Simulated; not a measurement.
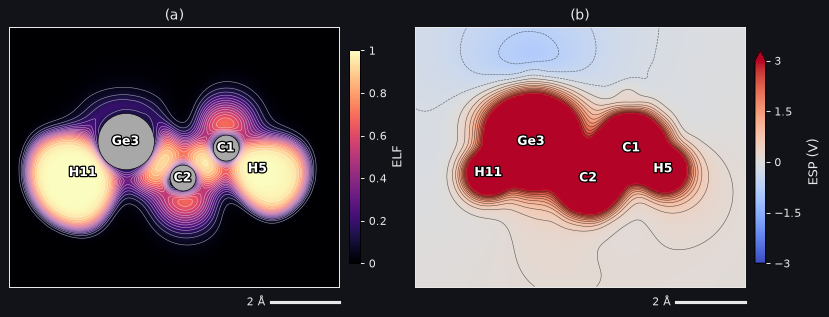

Figure. C2H8GeO. (a) ELF; (b) electrostatic potential on the plane of atoms C1, C2 and Ge3. Grey discs cover the atomic cores in the ELF map.

Geometry: B3LYP-D3(BJ)/def2-SVP.

These are results of isolated molecule in a Gaussian basis; Kohn-Sham density functional theory, functional PBE0, not measurements.

```yaml
atoms:
  - { symbol: C, position_ang: [-1.4740, 0.1073, -1.1575] }
  - { symbol: C, position_ang: [-1.4279, -1.3416, -0.6643] }
  - { symbol: Ge, position_ang: [-0.0103, -2.3904, -1.5394] }
  - { symbol: O, position_ang: [1.5644, -1.5379, -1.3596] }
  - { symbol: H, position_ang: [-2.2439, 0.6944, -0.6304] }
  - { symbol: H, position_ang: [-0.5041, 0.6069, -1.0058] }
  - { symbol: H, position_ang: [-1.6991, 0.1581, -2.2355] }
  - { symbol: H, position_ang: [-2.3871, -1.8584, -0.8419] }
  - { symbol: H, position_ang: [-1.2522, -1.3825, 0.4246] }
  - { symbol: H, position_ang: [-0.2087, -2.4472, -3.0656] }
  - { symbol: H, position_ang: [0.0892, -3.8146, -0.9341] }
  - { symbol: H, position_ang: [1.8849, -1.5389, -0.4485] }
```

**Read the bonding off the picture.**

The plane passes through C, Ge and H nuclei. C–C (1.53 Å): the ELF peaks at about 0.95 between the atoms: a covalent bond. C–Ge (1.97 Å): the ELF peaks at about 0.95 between the atoms: localised, covalent bonding. C–H (1.10 Å): the ELF climbs to about 1 towards the hydrogen, as it does in any bond to H (an ordinary covalent bond to hydrogen). Ge–H (1.55 Å): the ELF climbs to about 1 towards the hydrogen. Outside the dense part of the molecule the potential is most negative (−0.9 V) near O4, which lies off the plane.

Timing: the run behind this (12 atoms in its input) took 12 s on 2 threads of AMD EPYC 7R43 (Zen 3). The command was `dft run input.yaml --threads 2 --pin off --max-ram 4350MiB --events-out events.jsonl --progress --plain --runs-dir runs`. The host was shared, and the program was a development build.
